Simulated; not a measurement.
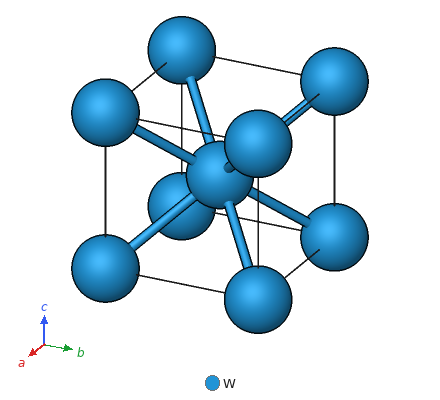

W (Im-3m, No. 229): the input geometry of a calculation.

```yaml
crystal:
  lattice:
    - [3.18434, 0.00000, 0.00000]
    - [0.00000, 3.18434, 0.00000]
    - [0.00000, 0.00000, 3.18434]
  atoms:
    - { symbol: W, position: [0.00000, 0.00000, 0.00000] }
    - { symbol: W, position: [0.50000, 0.50000, 0.50000] }
```

### What will a dark-field STEM-like image along [211] show? Simulation: incoherent imaging, intensity Z^1.8 per atom, probe width 0.62 Å, thin sample. The probe carries 15 % of its weight in a tail 2.5 times as wide. The display is stretched by a gamma of 0.8; percentages refer to the linear signal. Shot noise and a slight drift were added.

The columns repeat on a rectangular net of 0.92 × 2.25 Å (plane group p2mm). All columns are alike (W). The shortest distance between visible columns is 0.92 Å in projection. Along the beam the structure repeats every 7.80 Å (by the cell; the image doesn't show it).

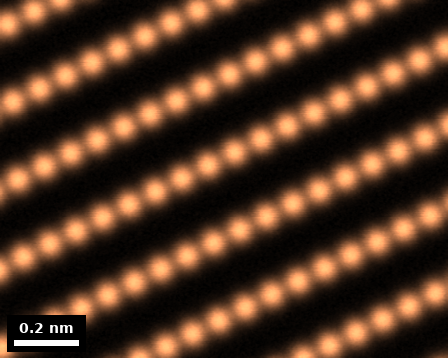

The simulated image.

Time and hardware: the calculation behind this took 3.5 s (wall time) on one thread (processor not recorded). The program was a development build.
